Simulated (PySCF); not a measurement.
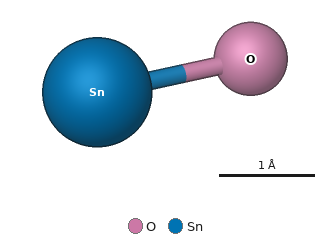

**Figure 1.** The structure as given in the input (ball-and-stick view, seen at a tilt). Sticks mark near contacts. Bond lengths as drawn: O–Sn 1.82 Å.

# Single-point calculation, with input and output: SnO

System: SnO (tin(ii) oxide), multiplicity 3, SMILES [O]=[Sn].
Method: CCSD(T)/def2-TZVPPD, UHF, core potentials def2-svp (PySCF 2.14.0).

The geometry is that of the parent species in another charge or spin state. The geometry comes from this level: PBE0-D4/def2-TZVP.

## Input (run.py)
```python
from pyscf import gto, cc

molecule = gto.Mole()
molecule.atom = '''
O      0.000000     0.000000    -0.013379
Sn     0.000000     0.000000     3.421652
'''
molecule.ecp = {'Sn': 'def2-svp'}
molecule.verbose = 3
molecule.basis = 'def2-tzvppd'
molecule.unit = 'bohr'
molecule.spin = 2
molecule.max_memory = 1860
molecule.build()

hf = molecule.UHF()
hf.conv_tol = 1e-10
hf.kernel()
if not hf.converged:
    hf = hf.newton().run(hf.mo_coeff, hf.mo_occ)

mycc = cc.CCSD(hf, frozen=5)
mycc.kernel()
e_t = mycc.ccsd_t()
e_final = mycc.e_tot + e_t
print('Final energy', e_final)
```

Run on 1 thread of Arm Neoverse V2, 24 GiB of memory available, shared host.

Command:
```bash
OMP_NUM_THREADS=1 python run.py
```

## Output
```
WARN: HOMO -0.495496956377746 >= LUMO -0.803199651346073

converged SCF energy = -288.159413954691  <S^2> = 2.0394244  2S+1 = 3.0261688
E(UCCSD) = -288.6529110830216  E_corr = -0.4934971283305458
UCCSD(T) correction = -0.0182489354166682
Final energy -288.67116001843834
```

## Summary

```tsv
quantity	value
outcome	converged
total energy	−288.671160 hartree
SCF energy	−288.159414 hartree
correlation energy	−0.511746 hartree
(T) correction	−0.018249 hartree
basis functions	96
T1 diagnostic	0.039
⟨S²⟩	2.039
wall time	3.7 min
peak memory	3 GiB
```
